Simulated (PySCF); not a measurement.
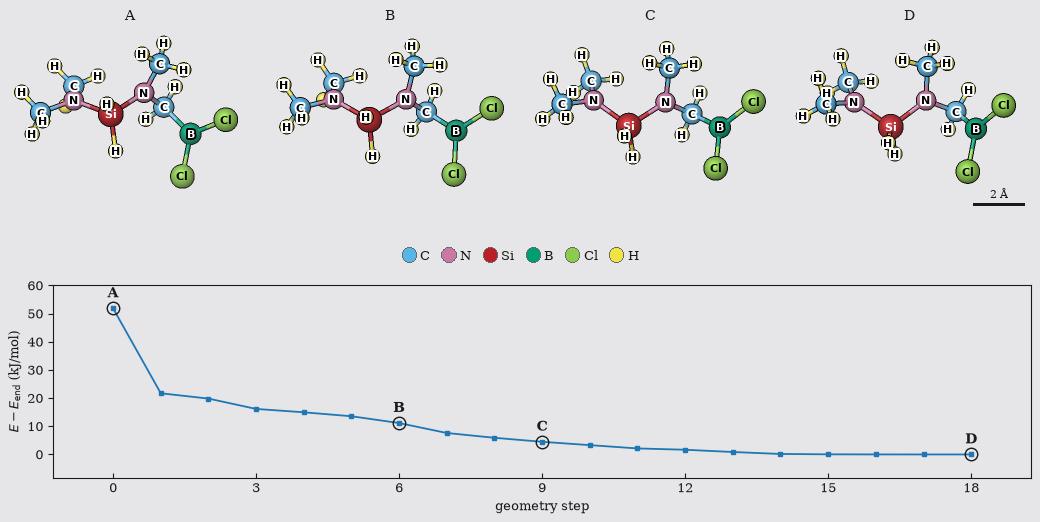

Frames of a relaxation of C4H13BCl2N2Si, marked on the history of the run. Style: ball-and-stick. Shown face on.

The start comes from GFN2-xTB. Its atoms were then displaced at random by about 0.01 Å.

These are results of PBE0-D3(BJ)/def2-SVP geometry optimisation, gas phase in PySCF 2.14.0, density-fitted response routines, not measurements. 

Describe the path.

The largest move after the best rigid fit is that of an H atom, 1.71 Å. Largest moves by element: H 1.71 Å, Cl 1.12 Å, Si 0.89 Å, B 0.66 Å, C 0.61 Å, N 0.44 Å. Near-neighbour distances that change, for instance: B–Cl 1.704 → 1.762 Å, N–Si 1.698 → 1.752 Å, B–C 1.606 → 1.561 Å, C–H 1.061 → 1.101 Å. Bond angles that change, for instance: N–C–B 107.7° → 98.1°, N–Si–H 111.0° → 103.3°, N–Si–H 109.3° → 115.6°. Among other motions, groups turn about N–Si by about 55°, N–Si by about 40°. The energy falls by 51.9 kJ/mol in 18 geometry steps. The run took 10 min on 1 thread of Arm Neoverse V1 (shared host). From step 0 to 6: a Cl atom moves most (0.68 Å), energy −40.7 kJ/mol. From step 6 to 9: H atoms move most (0.82 Å), energy −6.66 kJ/mol. From step 9 to 18: a Cl atom moves most (0.74 Å), energy −4.49 kJ/mol.
